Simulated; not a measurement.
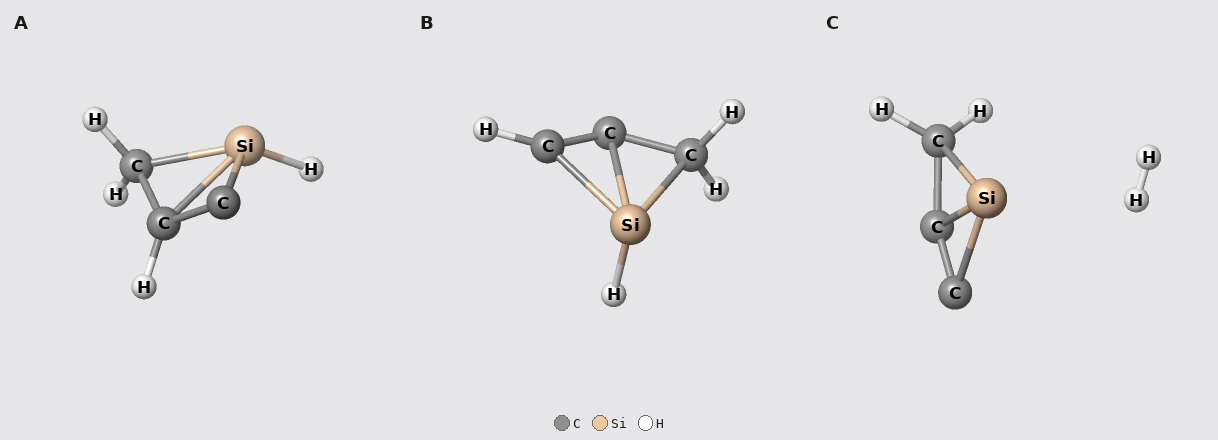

3 stationary structures of one formula. Geometries: PBE0-D4/def2-TZVP. Electronic energies: RHF-CCSD(T) (frozen core)/def2-TZVPP, without zero-point energy. No frequency run is at hand to confirm each as a minimum. Each is one conformer, not always the lowest.

> Rank them by energy, lowest first.

B is lowest (C1); A lies 122.0 kJ/mol above it (C1), C lies 149.4 kJ/mol above it (C1).

Cost: 3 timed runs behind this (CCSD(T)/def2-TZVPP; inputs of 8 atoms) needed 42 to 46 s of wall time each, on 2 threads of Arm Neoverse V2. The hosts were shared, and the program was a development build.
